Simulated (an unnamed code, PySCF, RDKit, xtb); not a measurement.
# Isomers of SiCOF6, a sample narrowed down, part 2 of 2

Which of a sample of isomers of SiCOF6 is the most stable in the gas at 298.15 K, and what are its properties? The sample is small against all isomers, and the most stable one of this formula need not be in it. One structure proposed beforehand is put among the starts (marked given), to see whether the search confirms or beats it.

xtb, the unnamed code and PySCF; isolated molecules. The steps go on from the part before.

### 12 Density, orbitals and dipole (PBE0/def2-SVPD)

Input file input.yaml:

```yaml
crystal:
  periodic: [false, false, false]
  atoms:
    - symbol: C
      position_ang: [0.782057, -0.402237, -1.056953]
    - symbol: F
      position_ang: [0.888831, -1.720727, -1.009129]
    - symbol: F
      position_ang: [-0.298009, -0.102762, -1.781409]
    - symbol: F
      position_ang: [1.844489, 0.087261, -1.661849]
    - symbol: F
      position_ang: [-1.374352, 1.743582, 0.617565]
    - symbol: F
      position_ang: [-1.663997, -0.794452, 1.011634]
    - symbol: F
      position_ang: [-0.136898, 0.606412, 2.585205]
    - symbol: O
      position_ang: [0.690035, 0.117742, 0.182015]
    - symbol: Si
      position_ang: [-0.643655, 0.418880, 1.095921]
basis:
  gaussian:
    orbitals: def2-SVPD
hamiltonian:
  xc: pbe0
output:
  forces: true
  orbitals: {seedname: orbitals}
```

The run is started by

```
$ dft run input.yaml --threads 2 --pin off --max-ram 6090MiB --events-out events.jsonl --progress --plain --runs-dir runs
```

Standard output, cut to the lines that bear on the results:

```text
Warning: RAYON_NUM_THREADS=2 ignored (pool sized by the plan → 2); use --threads N
Functional definition: PBE0
  name "PBE0"
[...]
1709 factors; their error is unknown
[...]
mean field -27231.41835544 eV, -1000.7361664439 hartree, gradient 5.3e-5 eV, S^2 0.000000; 0 other end points of the search recorded, 0 dependent functions left out
[...]
reference -27231.41839820 eV, -1000.7361680156 hartree; 41, 41 occupied and 164, 164 virtual orbitals, 1709 factors
Total energy: -27231.41839820 eV, -1000.7361680156 hartree
Atom 0 at     0.782057    -0.402237    -1.056953 Å, force    -0.090405     0.156034     0.252216 eV/Å
Atom 1 at     0.888831    -1.720727    -1.009129 Å, force     0.034751    -0.200095    -0.025302 eV/Å
Atom 2 at    -0.298009    -0.102762    -1.781409 Å, force    -0.127361     0.013442    -0.143901 eV/Å
Atom 3 at     1.844489     0.087261    -1.661849 Å, force     0.162135     0.047447    -0.108537 eV/Å
Atom 4 at    -1.374352     1.743582     0.617565 Å, force    -0.103632     0.186110    -0.051549 eV/Å
Atom 5 at    -1.663997    -0.794452     1.011634 Å, force    -0.174751    -0.163758     0.018210 eV/Å
Atom 6 at    -0.136898     0.606412     2.585205 Å, force     0.087042     0.033368     0.196289 eV/Å
Atom 7 at     0.690035     0.117742     0.182015 Å, force     0.056102     0.000152     0.047907 eV/Å
Atom 8 at    -0.643655     0.418880     1.095921 Å, force     0.156119    -0.072699    -0.185333 eV/Å
Dipole moment:     0.011706     0.026536     0.052977 e Å
```

It took 10 s on 2 threads of Arm Neoverse V1, shared host; peak memory 0.74 GiB.

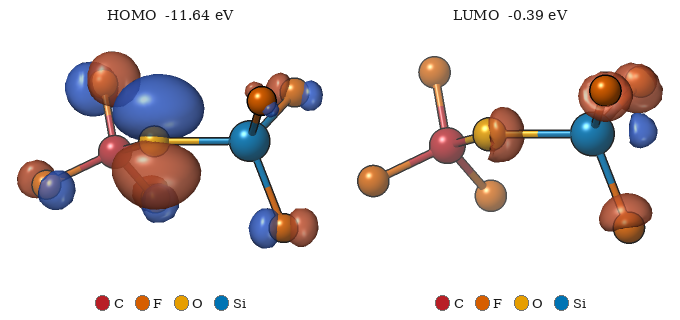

Frontier orbitals of this run, surfaces at ±0.2 Å^-3/2.

### 13 Electronic excitations (TD-PBE0/def2-SVPD)

An in-house driver calls PySCF's response routines at TD-PBE0/def2-SVPD; it has no typed input.

Standard output:

```text
coarse grid: 10312 points
cycle   1  E = -1000.3492896211  dE =  1.547e+00  |g| = 1.223e+00  |ddm| = 4.896e+00
cycle   2  E = -1000.1399636599  dE =  2.093e-01  |g| = 1.707e+00  |ddm| = 3.412e+00
cycle   3  E = -1000.6058188403  dE = -4.659e-01  |g| = 6.550e-02  |ddm| = 1.674e+00
cycle   4  E = -1000.6061920984  dE = -3.733e-04  |g| = 4.396e-02  |ddm| = 1.658e-01
cycle   5  E = -1000.6065064478  dE = -3.143e-04  |g| = 9.197e-03  |ddm| = 4.248e-02
cycle   6  E = -1000.6065217470  dE = -1.530e-05  |g| = 1.109e-03  |ddm| = 1.691e-02
cycle   7  E = -1000.6065218838  dE = -1.368e-07  |g| = 6.335e-04  |ddm| = 1.367e-03
final grid: 103968 points
cycle   8  E = -1000.7361109890  dE = -2.729e-05  |g| = 6.522e-03  |ddm| = 6.068e-02
cycle   9  E = -1000.7361048649  dE =  6.124e-06  |g| = 8.876e-03  |ddm| = 1.358e-02
cycle  10  E = -1000.7361181691  dE = -1.330e-05  |g| = 4.903e-04  |ddm| = 8.002e-03
cycle  11  E = -1000.7361182029  dE = -3.384e-08  |g| = 2.100e-04  |ddm| = 5.444e-04
cycle  12  E = -1000.7361182100  dE = -7.107e-09  |g| = 1.856e-05  |ddm| = 1.858e-04
cycle  13  E = -1000.7361182101  dE = -5.411e-11  |g| = 5.339e-06  |ddm| = 3.308e-05
converged SCF energy = -1000.7361182101

Static polarisability (au): isotropic 40.129, principal 37.735 37.903 44.749

Singlet excitations
state   eV       nm        f      main configurations
  1   9.8818    125.5   0.01080   H->L 0.96
  2  10.3793    119.5   0.02247   H-1->L 0.96
  3  11.0040    112.7   0.00017   H-3->L 0.94
  4  11.2874    109.8   0.00021   H-2->L 0.94
  5  11.4257    108.5   0.01087   H->L+1 0.47, H-4->L 0.17, H-5->L 0.14
  6  11.4951    107.9   0.02235   H-4->L 0.59, H->L+1 0.11, H-5->L 0.11
  7  11.5352    107.5   0.01803   H-5->L 0.48, H->L+2 0.16, H->L+1 0.11
  8  11.7545    105.5   0.00163   H->L+2 0.56, H->L+1 0.27

Triplet excitations (Tamm-Dancoff, eV): 9.5741 10.0776 10.6646
```

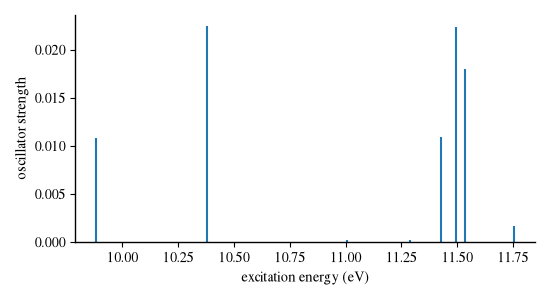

Vertical excitations as sticks.

The roots found:

| excited state | energy (eV) | strength |
| --- | --- | --- |
| 1 | 9.882 | 0.0108 |
| 2 | 10.379 | 0.0225 |
| 3 | 11.004 | 0.0002 |
| 4 | 11.287 | 0.0002 |
| 5 | 11.426 | 0.0109 |
| 6 | 11.495 | 0.0223 |
| 7 | 11.535 | 0.0180 |
| 8 | 11.755 | 0.0016 |

### 14 NMR shieldings (GIAO PBE0/pcSseg-1)

An in-house driver calls PySCF's response routines at GIAO PBE0/pcSseg-1; it has no typed input.

Standard output:

```text
coarse grid: 10312 points
cycle   1  E = -1000.8935452228  dE =  1.594e+00  |g| = 1.313e+00  |ddm| = 2.908e+00
cycle   2  E = -1000.6662389501  dE =  2.273e-01  |g| = 1.850e+00  |ddm| = 1.528e+00
cycle   3  E = -1001.1698837669  dE = -5.036e-01  |g| = 6.529e-02  |ddm| = 8.763e-01
cycle   4  E = -1001.1701162417  dE = -2.325e-04  |g| = 5.105e-02  |ddm| = 5.457e-02
cycle   5  E = -1001.1705121629  dE = -3.959e-04  |g| = 8.540e-03  |ddm| = 2.665e-02
cycle   6  E = -1001.1705236105  dE = -1.145e-05  |g| = 1.213e-03  |ddm| = 5.236e-03
cycle   7  E = -1001.1705237483  dE = -1.378e-07  |g| = 7.004e-04  |ddm| = 8.391e-04
final grid: 103968 points
cycle   8  E = -1001.2671305818  dE = -4.353e-05  |g| = 7.249e-03  |ddm| = 1.270e-02
cycle   9  E = -1001.2671229928  dE =  7.589e-06  |g| = 9.974e-03  |ddm| = 7.507e-03
cycle  10  E = -1001.2671386651  dE = -1.567e-05  |g| = 5.971e-04  |ddm| = 4.544e-03
cycle  11  E = -1001.2671387076  dE = -4.247e-08  |g| = 3.080e-04  |ddm| = 4.075e-04
cycle  12  E = -1001.2671387212  dE = -1.365e-08  |g| = 3.205e-05  |ddm| = 1.400e-04
cycle  13  E = -1001.2671387213  dE = -9.936e-11  |g| = 8.860e-06  |ddm| = 1.688e-05
converged SCF energy = -1001.2671387213

GIAO shielding tensors (ppm)
atom      isotropic    diamagn.    paramagn.     s11        s22        s33       span
  0 C       59.353     237.137    -177.784     55.412     59.648     62.999      7.587
  1 F      237.115     470.989    -233.874    177.250    189.576    344.519    167.269
  2 F      232.308     474.139    -241.831    162.445    178.084    356.395    193.950
  3 F      244.703     468.524    -223.821    187.423    201.707    344.978    157.556
  4 F      329.782     467.844    -138.062    284.645    292.031    412.670    128.025
  5 F      331.321     468.591    -137.271    285.792    294.338    413.832    128.040
  6 F      335.522     466.932    -131.410    293.245    295.124    418.196    124.951
  7 O      201.964     398.184    -196.220    160.524    179.766    265.600    105.076
  8 Si     455.963     878.449    -422.486    442.789    458.639    466.461     23.672
```

Isotropic shieldings, averaged over atoms that the bond graph makes equivalent (absolute, not shifts):

| atoms | shielding (ppm) |
| --- | --- |
| C1 | 59.4 |
| F2, F3, F4 | 238.0 |
| F5, F6, F7 | 332.2 |
| O8 | 202.0 |
| Si9 | 456.0 |

### 15 The cation at the same geometry (PBE0/def2-SVPD)

Changes to input.yaml since step 12:

```diff
@@ -1 +1,3 @@
+basis:
+  gaussian: {orbitals: def2-SVPD}
 crystal:
@@ -21,9 +23,4 @@
       position_ang: [-0.643655, 0.418880, 1.095921]
-basis:
-  gaussian:
-    orbitals: def2-SVPD
-hamiltonian:
-  xc: pbe0
-output:
-  forces: true
-  orbitals: {seedname: orbitals}
+magnetization: {spin_polarized: true, initial_magnetization: 1}
+total_charge: 1
+hamiltonian: {xc: {name: PBE0}}
```

The run is started by

```
$ dft run input.yaml --threads 2 --pin off --max-ram 6090MiB --events-out events.jsonl --progress --plain --runs-dir runs
```

Standard output:

```text
Warning: RAYON_NUM_THREADS=2 ignored (pool sized by the plan → 2); use --threads N
[... 2 set-up lines as earlier in the session ...]
  parameter a = 0.25
  parameter kappa = 0.804
  parameter beta = 0.06672455060314922
  exchange = (1 - a)*pbe_x(kappa = kappa, mu = beta*pi^2/3) + a*exact_x
  correlation = pbe_c(beta = beta)
1709 factors; their error is unknown
mean field evaluation 1: about -27206.3216 eV, gradient 5.9e1 eV
mean field evaluation 2: about -27185.7265 eV, gradient 9.8e1 eV
mean field evaluation 4: about -27216.7853 eV, gradient 6.7e0 eV
mean field evaluation 8: about -27217.1754 eV, gradient 1.4e0 eV
mean field evaluation 16: about -27217.3599 eV, gradient 4.2e-2 eV
mean field evaluation 32: about -27217.3601 eV, gradient 8.0e-5 eV
mean field -27217.36011727 eV, -1000.2195357203 hartree, gradient 9.9e-6 eV, S^2 0.755509; 6 other end points of the search recorded, 0 dependent functions left out
reference -27217.36016357 eV, -1000.2195374220 hartree; 41, 40 occupied and 164, 165 virtual orbitals, 1709 factors
Total energy: -27217.36016357 eV, -1000.2195374220 hartree
```

It took 37 s on 2 threads of Arm Neoverse V1, shared host; peak memory 1 GiB.

Difference from the parent: 14.06 eV.

### 16 The anion at the same geometry (PBE0/def2-SVPD)

Input file input.yaml:

```yaml
crystal:
  periodic: [false, false, false]
  atoms:
    - {symbol: C, position_ang: [0.782057, -0.402237, -1.056953]}
    - {symbol: F, position_ang: [0.888831, -1.720727, -1.009129]}
    - {symbol: F, position_ang: [-0.298009, -0.102762, -1.781409]}
    - {symbol: F, position_ang: [1.844489, 0.087261, -1.661849]}
    - {symbol: F, position_ang: [-1.374352, 1.743582, 0.617565]}
    - {symbol: F, position_ang: [-1.663997, -0.794452, 1.011634]}
    - {symbol: F, position_ang: [-0.136898, 0.606412, 2.585205]}
    - {symbol: O, position_ang: [0.690035, 0.117742, 0.182015]}
    - {symbol: Si, position_ang: [-0.643655, 0.418880, 1.095921]}
basis:
  gaussian: {orbitals: def2-SVPD}
total_charge: -1
magnetization: {spin_polarized: true, initial_magnetization: 1}
hamiltonian: {xc: {name: PBE0}}
scf: {lower_state_search: "off"}
```

The run is started by

```
$ dft run input.yaml --threads 2 --pin off --max-ram 6090MiB --events-out events.jsonl --progress --plain --runs-dir runs
```

Standard output, cut to the lines that bear on the results:

```text
Warning: RAYON_NUM_THREADS=2 ignored (pool sized by the plan → 2); use --threads N
[... 2 set-up lines as earlier in the session ...]
[...]
1709 factors; their error is unknown
[...]
mean field -27230.43841521 eV, -1000.7001543049 hartree, gradient 5.3e-6 eV, S^2 0.750333; 0 other end points of the search recorded, 0 dependent functions left out
reference -27230.43845137 eV, -1000.7001556337 hartree; 42, 41 occupied and 163, 164 virtual orbitals, 1709 factors
Total energy: -27230.43845137 eV, -1000.7001556337 hartree
Checks for a lower state left out: stability, starts, cluster_reference, orbital_swaps, neighbouring_geometries, increment
```

It took 11 s on 2 threads of Arm Neoverse V1, shared host; peak memory 0.83 GiB.

Parent less the species with the added electron: -0.98 eV. In this basis the extra electron isn't bound at this geometry, so the number hangs on the basis; a diffuse state bound by the dipole can't be described by it.

### 17 The triplet at the same geometry (PBE0/def2-SVPD)

Changes to input.yaml since step 16:

```diff
@@ -13,6 +13,8 @@
 basis:
-  gaussian: {orbitals: def2-SVPD}
-total_charge: -1
-magnetization: {spin_polarized: true, initial_magnetization: 1}
-hamiltonian: {xc: {name: PBE0}}
-scf: {lower_state_search: "off"}
+  gaussian:
+    orbitals: def2-SVPD
+magnetization:
+  spin_polarized: true
+  initial_magnetization: 2
+hamiltonian:
+  xc: pbe0
```

The run is started by

```
$ dft run input.yaml --threads 2 --pin off --max-ram 6090MiB --events-out events.jsonl --progress --plain --runs-dir runs
```

Standard output, cut to the lines that bear on the results:

```text
Warning: RAYON_NUM_THREADS=2 ignored (pool sized by the plan → 2); use --threads N
[... 7 set-up lines as earlier in the session ...]
1709 factors; their error is unknown
mean field evaluation 1: about -27213.0595 eV, gradient 4.8e1 eV
mean field evaluation 2: about -27183.3304 eV, gradient 9.8e1 eV
mean field evaluation 4: about -27221.1111 eV, gradient 4.4e0 eV
mean field evaluation 8: about -27221.3624 eV, gradient 7.7e-1 eV
mean field evaluation 16: about -27221.5344 eV, gradient 1.6e-2 eV
mean field evaluation 32: about -27221.5344 eV, gradient 1.7e-4 eV
mean field -27221.53437588 eV, -1000.3729368948 hartree, gradient 2.3e-5 eV, S^2 2.004802; 6 other end points of the search recorded, 0 dependent functions left out
reference -27221.53441758 eV, -1000.3729384273 hartree; 42, 40 occupied and 163, 165 virtual orbitals, 1709 factors
Total energy: -27221.53441758 eV, -1000.3729384273 hartree
```

It took 43 s on 2 threads of Arm Neoverse V1, shared host; peak memory 1 GiB.

It lies 9.88 eV above the singlet.

### 18 Summary of results

This closing draws on all 2 parts.

| quantity | value |
| --- | --- |
| lowest structure found | FC(F)(F)O[Si](F)(F)F, singlet |
| funnel | 2 starts, 1 minima at GFN2-xTB from these starts (2 with those found later), 2 screening runs, 2 relaxed, 1 ranked |
| dipole moment (PBE0/def2-SVPD) | 0.29 D |
| HOMO energy (PBE0/def2-SVPD) | -11.64 eV |
| LUMO energy (PBE0/def2-SVPD) | -0.39 eV |
| HOMO–LUMO gap (PBE0/def2-SVPD) | 11.26 eV |
| lowest excitation (TD-PBE0/def2-SVPD) | 9.88 eV (f = 0.011) |
| strongest of the states computed, same level | 10.38 eV (f = 0.022) |
| lowest triplet excitation, same level, Tamm-Dancoff | 9.57 eV |
| vertical ionisation energy | 14.06 eV |
| vertical electron affinity | -0.98 eV (unbound: the value depends on the basis) |
| vertical triplet less singlet | +9.88 eV |

**Reading.** The lowest structure found is `FC(F)(F)O[Si](F)(F)F`. All structures in one piece share one bonding pattern, so no isomers were compared. The structure proposed beforehand is the winner, but it had no rival of another bonding pattern. Lowest found is not proven lowest: the search is finite, and each finalist counts with one conformer. Only 1 drawn pattern was tried, so whole families of isomers are missing, and the result ranks this sample alone.
